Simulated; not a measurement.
A series of calculations on TiNH4SCl3

**1. Relaxation**

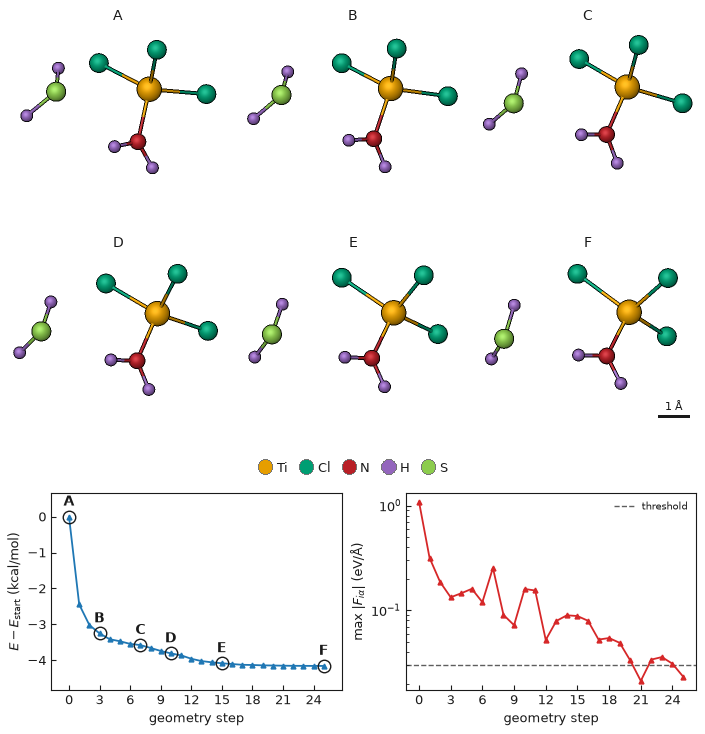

Frames of a relaxation of TiNH4SCl3, marked on the history of the run. The picture is a ball-and-stick view, seen at a tilt.

The run was meant to prepare an end point of a later path (reaction) calculation, from a guessed geometry; whether the relaxed structure still is that end point isn't judged here.

All numbers below come from RKS B3LYP/def2-SVP.

Input
```yaml
crystal:
  periodic: [false, false, false]
  atoms:
    - { symbol: Ti, position_ang: [-0.187099, 0.171895, -0.018236] }
    - { symbol: Cl, position_ang: [-0.14502, 0.120564, 2.314251] }
    - { symbol: Cl, position_ang: [1.851349, 0.347649, -0.822846] }
    - { symbol: Cl, position_ang: [-1.41932, 1.849567, -0.667633] }
    - { symbol: "N", position_ang: [-1.035309, -1.293301, -0.702952] }
    - { symbol: H, position_ang: [-1.94658, -1.334627, -1.157521] }
    - { symbol: H, position_ang: [-0.560276, -2.197713, -0.647789] }
    - { symbol: S, position_ang: [1.649839, -2.810426, 0.841787] }
    - { symbol: H, position_ang: [0.925683, -3.708545, 1.55112] }
    - { symbol: H, position_ang: [1.448032, -1.827863, 1.789419] }
basis:
  gaussian: { orbitals: def2-SVP }
hamiltonian:
  xc: b3lyp
relax:
  f_tol: 0.03
  max_steps: 50
output:
  orbitals: {}
```

Launched with:
```bash
dft run input.yaml --threads 4 --pin off --max-ram 5120MiB --backend cpu --events-out ev --progress --plain --runs-dir out
```

Question: Describe the path.

Answer: Cl3 moves most after the best rigid fit: 1.41 Å. By element the largest moves are Cl 1.41 Å, S 0.99 Å, H 0.91 Å, N 0.50 Å, Ti 0.36 Å. Among the contacts that change: Ti1–Cl2 2.333 → 2.209 Å, S8–H10 1.380 → 1.355 Å, Ti1–Cl4 2.181 → 2.195 Å, N5–H7 1.023 → 1.030 Å. Bond angles that change, for instance: Cl2–Ti1–Cl4 109.0° → 114.4°, Cl2–Ti1–N5 111.4° → 106.3°, Ti1–N5–H7 118.3° → 122.9°. Among other motions, groups turn about Ti1–N5 by about 45°. The energy falls by 4.16 kcal/mol in 25 geometry steps. The largest force component goes from 1.1 to 0.023 eV/Å. The run took 79 s on 4 threads of Intel(R) Xeon(R) CPU @ 2.60GHz (Ice Lake) (shared host), peak memory 0.45 GiB. From step 0 to 3: S8 moves most (0.37 Å), energy −3.25 kcal/mol. From step 3 to 7: Cl3 moves most (0.29 Å), energy −0.33 kcal/mol. From step 7 to 10: Cl3 moves most (0.29 Å), energy −0.23 kcal/mol. From step 10 to 15: Cl3 moves most (0.39 Å), energy −0.28 kcal/mol. From step 15 to 25: Cl3 moves most (0.33 Å), energy −0.07 kcal/mol.

Limits of the set-up: the start holds two separate molecules, 2.6 Å apart at their closest, whose relative position is a soft coordinate and is computed without a dispersion correction.

**2. Relaxation**

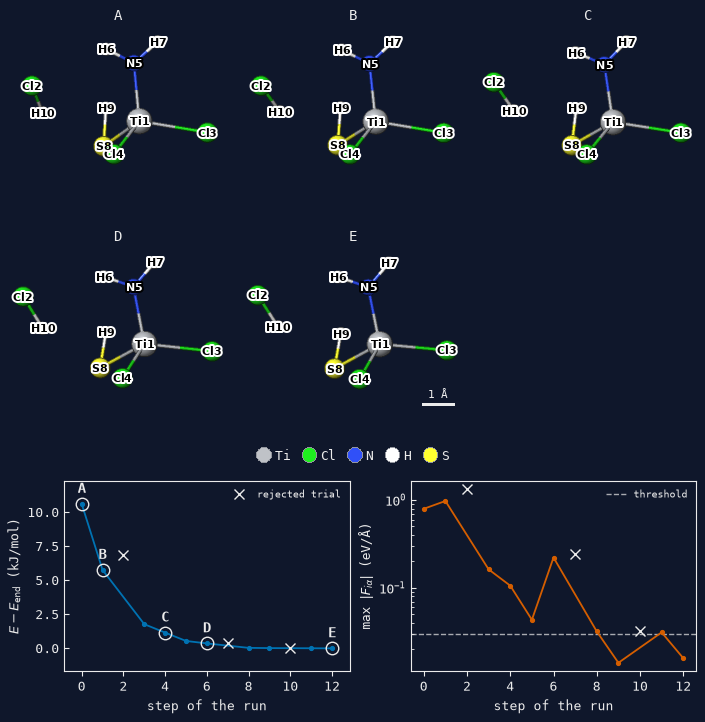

Frames of a relaxation of TiNH4SCl3, marked on the history of the run. The picture is a ball-and-stick view, seen at a tilt.

The run was meant to prepare an end point of a later path (reaction) calculation, from a guessed geometry; whether the relaxed structure still is that end point isn't judged here.

Computed with RKS B3LYP/def2-SVP.

Input file:
```yaml
crystal:
  periodic: [false, false, false]
  atoms:
    - { symbol: Ti, position_ang: [0.560967, -0.463274, -0.439541] }
    - { symbol: Cl, position_ang: [-1.329457, -0.79699, 2.581508] }
    - { symbol: Cl, position_ang: [1.469979, -0.426485, -2.43092] }
    - { symbol: Cl, position_ang: [0.200559, 1.570226, 0.306469] }
    - { symbol: "N", position_ang: [-0.933459, -1.50852, -0.628762] }
    - { symbol: H, position_ang: [-1.645935, -1.536138, 0.104175] }
    - { symbol: H, position_ang: [-1.195186, -2.040891, -1.458004] }
    - { symbol: S, position_ang: [2.036756, -1.589672, 1.056808] }
    - { symbol: H, position_ang: [1.444458, -2.787518, 0.835995] }
    - { symbol: H, position_ang: [-0.027382, -1.103538, 2.551873] }
basis:
  gaussian: { orbitals: def2-SVP }
hamiltonian:
  xc: b3lyp
relax:
  f_tol: 0.03
  max_steps: 50
output:
  orbitals: {}
```

Run as
```bash
dft run input.yaml --threads 4 --pin off --max-ram 5120MiB --backend cpu --events-out ev --progress --plain --runs-dir out
```

What happens along the run?

Answer. Over 9 accepted moves (12 points after the start) the energy falls by 10.6 kJ/mol. The largest force component goes from 0.79 to 0.016 eV/Å. The line search rejected the trial steps at points 2, 7, 10 of the run, counted from 0. The atom that moves furthest after the best rigid fit is Cl2 (0.66 Å). By element the largest moves are Cl 0.66 Å, S 0.30 Å, H 0.24 Å, Ti 0.18 Å, N 0.16 Å. Among the contacts that change: Ti1–Cl2 3.579 → 4.141 Å, Ti1–S8 2.384 → 2.334 Å, Cl2–H10 1.338 → 1.309 Å. Among the angles between lasting bonds that change: Cl4–Ti1–S8 109.0° → 104.5°, Cl3–Ti1–S8 108.8° → 112.8°, Cl3–Ti1–Cl4 111.2° → 115.2°. From step 0 to 1: Cl2 moves most (0.20 Å), energy −4.86 kJ/mol. From step 1 to 4: Cl2 moves most (0.19 Å), energy −4.60 kJ/mol. From step 4 to 6: Cl2 moves most (0.29 Å), energy −0.79 kJ/mol. From step 6 to 12: Cl4 moves most (0.07 Å), energy −0.36 kJ/mol.

| step | E − E(0), kJ/mol | largest force component, eV/Å | note |
| --- | --- | --- | --- |
| 0 | 0.00 | 0.7940 |  |
| 1 | -4.86 | 0.9744 |  |
| 2 | -3.78 | 1.3191 | rejected |
| 3 | -8.84 | 0.1626 |  |
| 4 | -9.46 | 0.1061 |  |
| 5 | -10.07 | 0.0435 |  |
| 6 | -10.25 | 0.2219 |  |
| 7 | -10.20 | 0.2407 | rejected |
| 8 | -10.58 | 0.0320 |  |
| 9 | -10.60 | 0.0141 |  |
| 10 | -10.59 | 0.0326 | rejected |
| 11 | -10.61 | 0.0312 |  |
| 12 | -10.61 | 0.0159 |  |

Limits of the set-up: the start holds two separate molecules, 2.6 Å apart at their closest, whose relative position is a soft coordinate and is computed without a dispersion correction.

**3. Path**

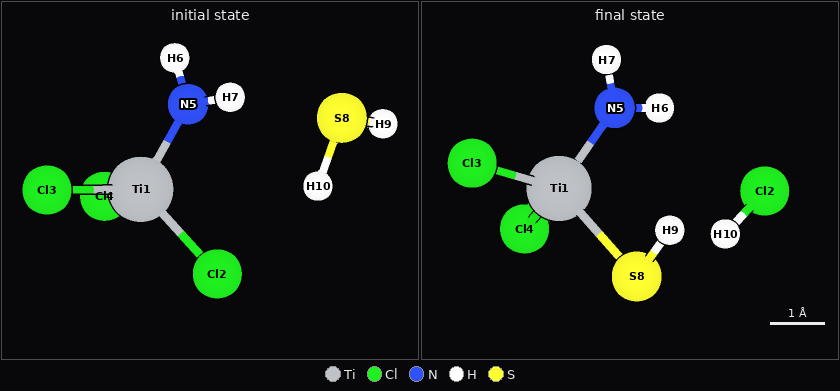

The two relaxed end points of a path for TiNH4SCl3, made up at the start of TiNH₂Cl₃ and H2S. A ball-and-stick model, seen at a tilt.

All numbers below come from RKS B3LYP/def2-SVP.

Set-up: 5 movable images; climbing image; force threshold 0.05 eV/Å; iteration limit 60.

Start:
```xyz
10

Ti   -0.2365    0.5099   -0.1186
Cl    0.5563    0.3234    1.9351
Cl    1.2477    1.4939   -1.4194
Cl   -2.1525    1.5722   -0.2572
N    -0.5172   -1.1913   -0.7165
H    -1.1566   -1.4485   -1.4693
H     0.0000   -2.0047   -0.3539
S     1.2475   -3.6229    1.1732
H     0.1182   -3.8584    1.8821
H     1.4745   -2.4563    1.8240
```

End:
```xyz
10

Ti    0.5206   -0.1199   -0.3565
Cl   -1.4590   -2.3247    2.5362
Cl    1.6198    0.2793   -2.2118
Cl   -0.3065    1.6513    0.6402
N    -0.7769   -1.3503   -0.7497
H    -1.4048   -1.6995   -0.0174
H    -0.9826   -1.7588   -1.6614
S     1.8380   -1.1450    1.2744
H     1.7797   -2.3539    0.6619
H    -0.2469   -1.8612    2.3637
```

Question: What barrier does the band find between them, and by what path?

Answer: Forward barrier 100.6 kJ/mol, backward barrier 39.7 kJ/mol, with image 4 at the top; the reaction energy is +60.9 kJ/mol. Breaking: S8–H10 (1.35 → 1.72 at the top → 2.46 Å), Ti1–Cl2 (2.21 → 2.74 at the top → 4.14 Å). Forming: Cl2–H10 (2.93 → 1.51 at the top → 1.31 Å), Ti1–S8 (4.58 → 2.51 at the top → 2.33 Å). The band is converged.

Energies of the converged images:

| image | path (Å) | E (kJ/mol) |
| --- | --- | --- |
| 0 | 0.00 | 0.0 |
| 1 | 1.99 | 2.7 |
| 2 | 3.97 | 16.1 |
| 3 | 5.96 | 29.4 |
| 4 | 7.95 | 100.6 |
| 5 | 8.90 | 70.1 |
| 6 | 9.86 | 60.9 |

The geometry at the top of the path:

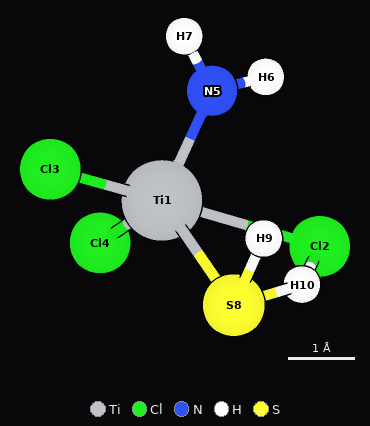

Limits of the set-up: the start holds two separate molecules, 2.6 Å apart at their closest, whose relative position is a soft coordinate and is computed without a dispersion correction.

The run took 5.8 min on 4 threads of Intel(R) Xeon(R) CPU @ 2.60GHz (Ice Lake), with other jobs on the host, peak memory 0.47 GiB.
